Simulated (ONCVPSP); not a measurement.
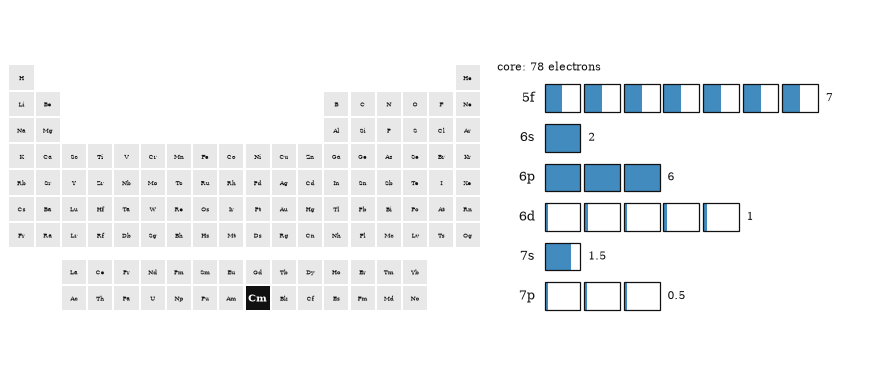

**Figure 1.** Left, the place of curium in the periodic table; right, the valence shells of the reference configuration: a box for each of the 2l + 1 orbitals, shaded by the share of the shell that is filled, with the electron count at the right.

Run report: Cm, pseudopotential generation

System: curium (Cm, Z = 96), core [Xe] 4f14 5d10, reference valence 5f7 6s2 6p6 6d1 7s1.5 7p0.5, valence charge 18.
Method: ONCV potential, PBE, scalar-relativistic, made with ONCVPSP 4.0.1.

Input file:
```
# ATOM AND REFERENCE CONFIGURATION
# atsym  z   nc   nv     iexc    psfile
  Cm 96.00   13    6        4      upf
#
#   n    l    f
    1    0    2.00
    2    0    2.00
    2    1    6.00
    3    0    2.00
    3    1    6.00
    3    2   10.00
    4    0    2.00
    4    1    6.00
    4    2   10.00
    4    3   14.00
    5    0    2.00
    5    1    6.00
    5    2   10.00
    5    3    7.00
    6    0    2.00
    6    1    6.00
    6    2    1.00
    7    0    1.50
    7    1    0.50
#
# PSEUDOPOTENTIAL AND OPTIMIZATION
# lmax
    3
#
#   l,   rc,      ep,       ncon, nbas, qcut
    0    2.55    0.00    4    7    5.80
    1    2.30    0.00    4    7    5.50
    2    3.45    0.00    5   10    4.90
    3    1.20    0.00    4    8    9.50
#
# LOCAL POTENTIAL
# lloc, lpopt,  rc(5),   dvloc0
    4    4    1.05    0.00
#
# VANDERBILT-KLEINMAN-BYLANDER PROJECTORs
# l, nproj, debl
    0    2    3.40
    1    2    3.20
    2    1    0.60
    3    2    1.90
#
# MODEL CORE CHARGE
# icmod, fcfact, rcfact
    3    1.50    1.20
#
# LOG DERIVATIVE ANALYSIS
# epsh1, epsh2, depsh
   -4.00    5.00    0.02
#
# OUTPUT GRID
# rlmax, drl
    6.00    0.01
#
# TEST CONFIGURATIONS
# ncnf
    4
# nvcnf
#   n    l    f
    6
    5    3    7.00
    6    0    2.00
    6    1    6.00
    6    2    1.00
    7    0    2.00
    7    1    0.00
#
    6
    5    3    7.00
    6    0    2.00
    6    1    6.00
    6    2    1.00
    7    0    1.00
    7    1    0.00
#
    6
    5    3    7.00
    6    0    2.00
    6    1    6.00
    6    2    1.00
    7    0    0.00
    7    1    0.00
#
    6
    5    3    7.00
    6    0    2.00
    6    1    6.00
    6    2    0.00
    7    0    0.00
    7    1    0.00
#
```

Command:
```bash
oncvpsp.x < Cm.dat > Cm.out
```

Output (extracts):
```
ONCVPSP  (Optimized Norm-Conservinng Vanderbilt PSeudopotential)
scalar-relativistic version 4.0.1

#   n    l    f        energy (Ha)
    1    0    2.00    -4.7401744E+03
    2    0    2.00    -9.0112576E+02
    2    1    6.00    -7.3591624E+02
    3    0    2.00    -2.3074866E+02
    3    1    6.00    -1.8539694E+02
    3    2   10.00    -1.4886219E+02
    4    0    2.00    -6.0384658E+01
    4    1    6.00    -4.5611351E+01
    4    2   10.00    -3.1715986E+01
    4    3   14.00    -1.7313211E+01
    5    0    2.00    -1.3785721E+01
    5    1    6.00    -9.1247661E+00
    5    2   10.00    -4.4778670E+00
    5    3    7.00    -2.7947914E-01
    6    0    2.00    -2.0899101E+00
    6    1    6.00    -9.8342860E-01
    6    2    1.00    -9.6411020E-02
    7    0    1.50    -1.8496950E-01
    7    1    0.50    -5.4429777E-02

Reference configufation results
  iterations    32
  all-electron total energy (Ha)   -3.12255921D+04

Begin loop to  construct optimized pseudo wave functions
and semi-local pseudopoentials for all angular momenta

Calculating optimized projector #   1

 for l=   0

    Fraction of norm inside rc  0.989437
    Optimizing pswf for qcut=   5.80 a_B^-1,  ecut=  16.82 Ha
    Residual kinetic energy error=  6.42D-08 Ha

    Energy error per electron        Cutoff
         Ha          eV             Ha
         0.01000     0.27211        5.49
         0.00100     0.02721        9.11
         0.00010     0.00272       11.45
         0.00001     0.00027       13.26

Calculating optimized projector #   2

 for l=   0

    Fraction of norm inside rc  0.155026
    Optimizing pswf for qcut=   5.80 a_B^-1,  ecut=  16.82 Ha
    Residual kinetic energy error=  1.81D-07 Ha

    Energy error per electron        Cutoff
         Ha          eV             Ha
         0.01000     0.27211        3.33
         0.00100     0.02721        9.25
         0.00010     0.00272       12.00
         0.00001     0.00027       13.95

Calculating optimized projector #   1

 for l=   1

    Fraction of norm inside rc  0.866596
    Optimizing pswf for qcut=   5.50 a_B^-1,  ecut=  15.10 Ha
    Residual kinetic energy error=  8.55D-06 Ha

    Energy error per electron        Cutoff
         Ha          eV             Ha
         0.01000     0.27211        4.35
         0.00100     0.02721       10.35
         0.00010     0.00272       12.84
         0.00001     0.00027       14.95

Calculating optimized projector #   2

 for l=   1

    Fraction of norm inside rc  0.026855
    Optimizing pswf for qcut=   5.50 a_B^-1,  ecut=  15.10 Ha
    Residual kinetic energy error=  2.80D-06 Ha

    Energy error per electron        Cutoff
         Ha          eV             Ha
         0.01000     0.27211        2.82
         0.00100     0.02721        4.86
         0.00010     0.00272       11.11
         0.00001     0.00027       13.76

Calculating optimized projector #   1

 for l=   2

    Fraction of norm inside rc  0.676848
    Optimizing pswf for qcut=   4.89 a_B^-1,  ecut=  11.98 Ha
    Residual kinetic energy error=  2.21D-09 Ha

    Energy error per electron        Cutoff
         Ha          eV             Ha
         0.01000     0.27211        4.14
         0.00100     0.02721        5.84
         0.00010     0.00272        7.28
         0.00001     0.00027        8.51

   Wellstate for l =  3  n =  6
     eigenvalue =   1.6205
     asymptotic potential =   2.1205
     half-point radius =  2.6835

Calculating optimized projector #   1

 for l=   3

    Fraction of norm inside rc  0.573429
    Optimizing pswf for qcut=   9.51 a_B^-1,  ecut=  45.25 Ha
    Residual kinetic energy error=  1.07D-02 Ha

    Energy error per electron        Cutoff
         Ha          eV             Ha
         0.01000     0.27211       45.66
         0.00100     0.02721      158.45
         0.00010     0.00272      190.17
         0.00001     0.00027      250.21

Calculating optimized projector #   2

 for l=   3

    Fraction of norm inside rc  0.125989
    Optimizing pswf for qcut=   9.51 a_B^-1,  ecut=  45.25 Ha
    Residual kinetic energy error=  6.67D-03 Ha

    Energy error per electron        Cutoff
         Ha          eV             Ha
         0.01000     0.27211       43.52
         0.00100     0.02721       66.73
         0.00010     0.00272      126.18
         0.00001     0.00027      234.25

Construct Vanderbilt / Kleinmman-Bylander projectors

B matrix Hermiticity error, ll=   0
   1   2    2.1520E-04

  Orthonormal projector coefficients  1.2943E+01  1.3357E+00

B matrix Hermiticity error, ll=   1
   1   2    5.1574E-05

  Orthonormal projector coefficients  1.0334E+01  9.5190E-01

B matrix Hermiticity error, ll=   3
   1   2    4.9213E-04

  Orthonormal projector coefficients -1.4645E+01 -3.5017E+00

Model core correction analysis
  based on d2Exc/dn_idn_j

d2excae - all-electron derivatives

   -1.576311D-02   -1.538277D-02   -1.150401D-02   -4.094535D-03
   -2.053667D-03   -6.105139D-04
   -1.538260D-02   -2.234927D-02   -1.769460D-02   -4.626635D-03
   -1.426432D-03   -6.495390D-04
   -1.150381D-02   -1.769454D-02   -1.995250D-02   -9.584709D-03
   -3.399977D-03   -7.422236D-04
   -4.094363D-03   -4.626483D-03   -9.584521D-03   -1.695799D-02
   -1.735194D-02   -9.697577D-03
   -2.053334D-03   -1.426157D-03   -3.399078D-03   -1.735001D-02
   -2.406171D-02   -1.639322D-02
   -6.102332D-04   -6.495198D-04   -7.417879D-04   -9.691252D-03
   -1.638708D-02   -2.589402D-02

d2excps - pseudofunction derivatives with no core correction

   -2.957856D-02   -2.531185D-02   -1.622065D-02   -4.759530D-03
   -2.811621D-03   -8.815252D-04
   -2.531086D-02   -2.916014D-02   -1.817575D-02   -4.957813D-03
   -2.184223D-03   -7.090438D-04
   -1.622066D-02   -1.817560D-02   -2.033669D-02   -9.836335D-03
   -3.545277D-03   -7.760459D-04
   -4.759373D-03   -4.957673D-03   -9.836157D-03   -1.697573D-02
   -1.741343D-02   -9.717909D-03
   -2.811331D-03   -2.183539D-03   -3.544368D-03   -1.741150D-02
   -2.414643D-02   -1.640192D-02
   -8.812605D-04   -7.090216D-04   -7.756123D-04   -9.711584D-03
   -1.639578D-02   -2.589652D-02

rms 2nd derivative error    3.663859E-03

rmatch, rhocmatch    1.0514    9.9174

Teter function model core charge with specified parameters

d2excps - pseudofunction derivatives with core correction

   -2.596757D-02   -2.268765D-02   -1.534572D-02   -4.693872D-03
   -2.582619D-03   -8.264419D-04
   -2.268773D-02   -2.326248D-02   -1.737552D-02   -4.918058D-03
   -1.666200D-03   -6.571472D-04
   -1.534561D-02   -1.737540D-02   -2.011502D-02   -9.836162D-03
   -3.475466D-03   -7.596853D-04
   -4.693704D-03   -4.917911D-03   -9.835982D-03   -1.698253D-02
   -1.740848D-02   -9.716798D-03
   -2.582308D-03   -1.665930D-03   -3.474558D-03   -1.740654D-02
   -2.410034D-02   -1.639748D-02
   -8.261694D-04   -6.571270D-04   -7.592512D-04   -9.710473D-03
   -1.639134D-02   -2.589544D-02

rms 2nd derivative error    2.599377E-03

Pseudoatom total energy  -96.607148

Diagnostic tests using Vanderbilt-Kleinman-Bylander pseudopotentials
  1 or more projectors used as specified by nproj input data

   l    rcore       rmatch      e in        delta e   norm test  slope test

   0   2.5637432   2.6415840  -2.0899101   0.0000016   1.0002256   1.0002097
   0   2.5637432   2.6415840  -0.1849695   0.0000005   1.0000194   1.0000142

   1   2.3020295   2.3719241  -0.9834286  -0.0000016   1.0000991   1.0001035
   1   2.3020295   2.3719241  -0.0544298   0.0000008   1.0000291   1.0000294

   2   3.4575906   3.5625705  -0.0964110  -0.0000001   0.9999999   1.0000019

   3   1.2065045   1.2431366  -0.2794791   0.0000292   1.0002285   1.0001683
   3   1.2065045   1.2431366   1.6205209  -0.0000463   1.0006341   1.0006341

 Testing for bound ghosts
   n   l    E NL Schr. Eq   E Basis Diag.   E Cutoff

       0                       -3.875848     29.22  WARNING - GHOST(-)
   1   0       -2.089909       -2.089741     29.22
   2   0       -0.184969       -0.178295     29.22

   2   1       -0.983430       -0.983404     42.20
   3   1       -0.054429        0.015135     42.20

   3   2       -0.096411       -0.095994     37.07

   4   3       -0.279450       -0.270910    266.72

 Testing for highly-localized positive-energy ghosts
       l    <radius>/rc     E Basis Diag.   E Cutoff

       1        0.238700        0.773485     42.20  WARNING - GHOST(+)

       2        0.673611        0.580767     37.07  WARNING - GHOST(+)

Test configuration 0

   n   l     f        eae           eps        diff
   1   0  2.0000-4740.17442138
   2   0  2.0000 -901.12575604
   2   1  6.0000 -735.91623601
   3   0  2.0000 -230.74865854
   3   1  6.0000 -185.39693534
   3   2 10.0000 -148.86219141
   4   0  2.0000  -60.38465816
   4   1  6.0000  -45.61135088
   4   2 10.0000  -31.71598575
   4   3 14.0000  -17.31321146
   5   0  2.0000  -13.78572105
   5   1  6.0000   -9.12476610
   5   2 10.0000   -4.47786703
   5   3  7.0000   -0.27947914   -0.27944992    2.92D-05
   6   0  2.0000   -2.08991010   -2.08990850    1.60D-06
   6   1  6.0000   -0.98342860   -0.98343025   -1.65D-06
   6   2  1.0000   -0.09641102   -0.09641111   -8.57D-08
   7   0  1.5000   -0.18496950   -0.18496903    4.66D-07
   7   1  0.5000   -0.05442978   -0.05442893    8.49D-07

    Total energies and differences
      AE_ref= -3.12255921D+04  AE_tst= -3.12255921D+04  dif=  0.00D+00
      PS_ref= -9.66071476D+01  PS_tst= -9.66071476D+01  dif=  0.00D+00
      PSP excitation error=  0.00D+00

Test configuration 1

   n   l     f        eae           eps        diff
   1   0  2.0000-4740.14456048
   2   0  2.0000 -901.09617575
   2   1  6.0000 -735.88666350
   3   0  2.0000 -230.71916130
   3   1  6.0000 -185.36743884
   3   2 10.0000 -148.83270103
   4   0  2.0000  -60.35510509
   4   1  6.0000  -45.58179679
   4   2 10.0000  -31.68643659
   4   3 14.0000  -17.28367390
   5   0  2.0000  -13.75614870
   5   1  6.0000   -9.09517914
   5   2 10.0000   -4.44826456
   5   3  7.0000   -0.24988151   -0.24970531    1.76D-04
   6   0  2.0000   -2.05989006   -2.05979513    9.49D-05
   6   1  6.0000   -0.95364642   -0.95378917   -1.43D-04
   6   2  1.0000   -0.07374954   -0.07381662   -6.71D-05
   7   0  2.0000   -0.16635620   -0.16634096    1.52D-05

    Total energies and differences
      AE_ref= -3.12255921D+04  AE_tst= -3.12256561D+04  dif= -6.39D-02
      PS_ref= -9.66071476D+01  PS_tst= -9.66711105D+01  dif= -6.40D-02
      PSP excitation error=  3.43D-05

Test configuration 2

   n   l     f        eae           eps        diff
   1   0  2.0000-4740.38169311
   2   0  2.0000 -901.33230017
   2   1  6.0000 -736.12279464
   3   0  2.0000 -230.95495246
   3   1  6.0000 -185.60323064
   3   2 10.0000 -149.06846491
   4   0  2.0000  -60.59098764
   4   1  6.0000  -45.81767896
   4   2 10.0000  -31.92229946
   4   3 14.0000  -17.51950372
   5   0  2.0000  -13.99198447
   5   1  6.0000   -9.33104959
   5   2 10.0000   -4.68413929
   5   3  7.0000   -0.48560175   -0.48570992   -1.08D-04
   6   0  2.0000   -2.29636862   -2.29650604   -1.37D-04
   6   1  6.0000   -1.18986085   -1.18968220    1.79D-04
   6   2  1.0000   -0.28776700   -0.28763674    1.30D-04
   7   0  1.0000   -0.36333840   -0.36334031   -1.91D-06

    Total energies and differences
      AE_ref= -3.12255921D+04  AE_tst= -3.12253936D+04  dif=  1.99D-01
      PS_ref= -9.66071476D+01  PS_tst= -9.64084963D+01  dif=  1.99D-01
      PSP excitation error= -1.19D-04

Test configuration 3

   n   l     f        eae           eps        diff
   1   0  2.0000-4740.65808961
   2   0  2.0000 -901.60723908
   2   1  6.0000 -736.39774501
   3   0  2.0000 -231.22917734
   3   1  6.0000 -185.87745222
   3   2 10.0000 -149.34267322
   4   0  2.0000  -60.86531688
   4   1  6.0000  -46.09200579
   4   2 10.0000  -32.19659781
   4   3 14.0000  -17.79373307
   5   0  2.0000  -14.26617465
   5   1  6.0000   -9.60530148
   5   2 10.0000   -4.95844782
   5   3  7.0000   -0.75912381   -0.75945474   -3.31D-04
   6   0  2.0000   -2.57127841   -2.57148551   -2.07D-04
   6   1  6.0000   -1.46269050   -1.46195181    7.39D-04
   6   2  1.0000   -0.53375787   -0.53328709    4.71D-04

    Total energies and differences
      AE_ref= -3.12255921D+04  AE_tst= -3.12249220D+04  dif=  6.70D-01
      PS_ref= -9.66071476D+01  PS_tst= -9.59366809D+01  dif=  6.70D-01
      PSP excitation error= -3.70D-04

Test configuration 4

psatom: WARNING lschvkbb convergence error n,l,iter=   3   1   4
ea(ii),et,emin,emax -5.949269E-02 -6.544196E-02 -6.544196E-02 -6.544196E-02
run_config: WARNING for fully non-local PS atom, stg. 1
 WARNING no output for configuration 5
```

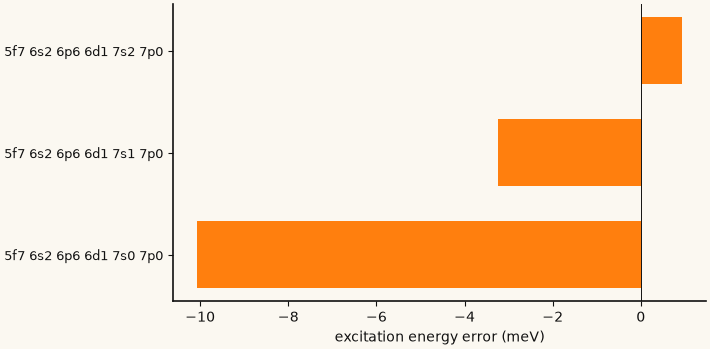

**Figure 2.** Errors, all-electron minus pseudo, of the energies of valence configurations relative to the unpolarised reference 5f7 6s2 6p6 6d1 7s1.5 7p0.5. Not all tests gave a result: 1 of 4 tests not solved.

- Worst configuration: 5f7 6s2 6p6 6d1 7s0 7p0 (charge +2): the error is -10 meV on an all-electron energy of +18.23 eV relative to the reference, or 0.055 %.
- Errors in meV: 5f7 6s2 6p6 6d1 7s2 7p0: +0.9; 5f7 6s2 6p6 6d1 7s1 7p0: -3.2; 5f7 6s2 6p6 6d1 7s0 7p0: -10.
- Configurations within 10 meV and within 50 meV: 2 and 3 of 3. The potential isn't sound: its ghost test gives GHOST(-) flagged for s at -105.5 eV; GHOST(+) flagged for p at 21.0 eV, d at 15.8 eV.

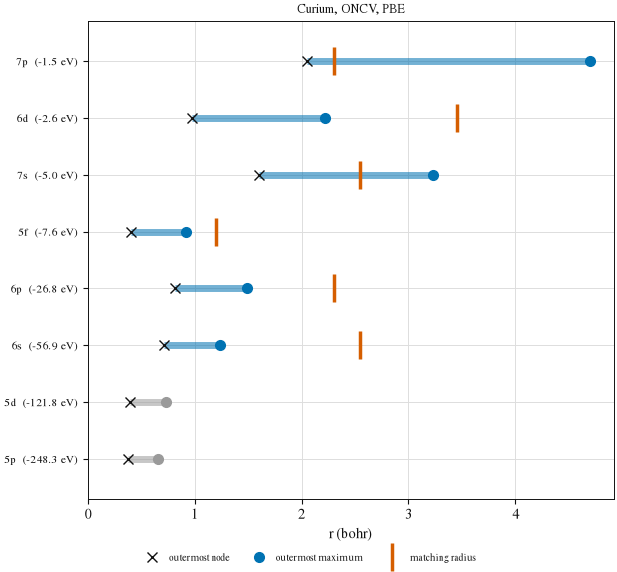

**Figure 3.** Outer shells of the all-electron reference atom: each bar runs from the outermost node (or the nucleus) to the outermost maximum of u(r); the tick is the radius chosen for the pseudo-wave. Shells without a tick have no pseudo-wave of their own. Levels, nodes and maxima are from ld1.x, scalar-relativistic.

- Radii against the shells: 6s: 2.55 bohr, outside the maximum; 6p: 2.30 bohr, outside the maximum; 5f: 1.20 bohr, outside the maximum; 7s: 2.55 bohr, between node and maximum; 6d: 3.45 bohr, outside the maximum; 7p: 2.30 bohr, between node and maximum.

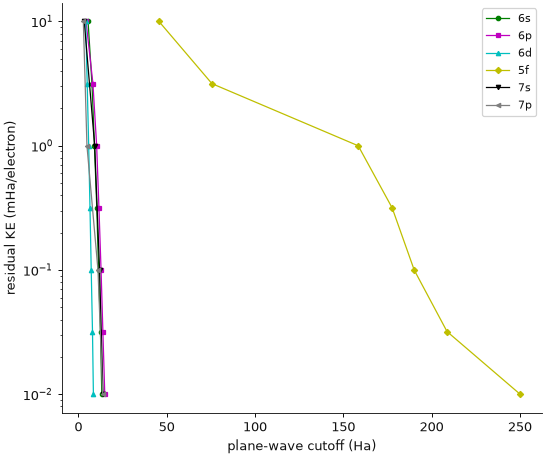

**Figure 4.** Residual kinetic energy of the pseudo-waves (the first of each channel, and further valence shells) beyond the plane-wave cutoff, as the generator prints it.

- Cutoffs for 1 mHa per electron: 5f: 158 Ha; 6p: 10 Ha; 7s: 9.3 Ha; 6s: 9.1 Ha; 6d: 5.8 Ha; 7p: 4.9 Ha.
- Cutoffs for the occupied states: 158 Ha for 1 mHa and 190 Ha for 0.1 mHa per electron. The first is set by 5f.
- Hardest wave at 1 mHa per electron: 5f, with rc = 1.20 bohr and qcut = 9.5 1/bohr. The optimisation minimises, but can't always remove, the kinetic energy above qcut²/2 = 45.1 Ha, and a larger rc would as a rule soften the wave at some cost in transferability.

Key numbers:

- outcome: generated, with a ghost state
- cutoffs needed: 158 Ha and 190 Ha (the cutoffs at which the residual kinetic energy of the hardest occupied pseudo-wave falls to 1 and 0.1 mHa per electron)
- ghost test: GHOST(-) flagged for s at -105.5 eV; GHOST(+) flagged for p at 21.0 eV, d at 15.8 eV
- configuration tests: 1 of 4 tests not solved
- rms error of d²Exc/dni dnj: 3.66 mHa without and 2.60 mHa with the model core
- largest excitation error among the tests solved: -10 meV (all-electron minus pseudo) for 5f7 6s2 6p6 6d1 7s0 7p0
- clearest signs, in the scattering phases, of states that the all-electron atom lacks: d near 0.6 Ha
- range over which the phases arctan(r R′/R) at the test radius agree within 0.05 rad (a looser test near the poles than one of phase shifts): p: up to about 0.7 Ha; d: up to about 0.4 Ha; f: over the whole range computed; s: not judged, the stored energies step over a narrow level
- hardware: 1 CPU thread, shared host
- wall time: 4.9 s

Notes:

The potential has a bound ghost state, so it can't be used as it stands. Warnings of the program, in the generation or the tests: psatom: WARNING lschvkbb convergence error n,l,iter= 3 1 4.
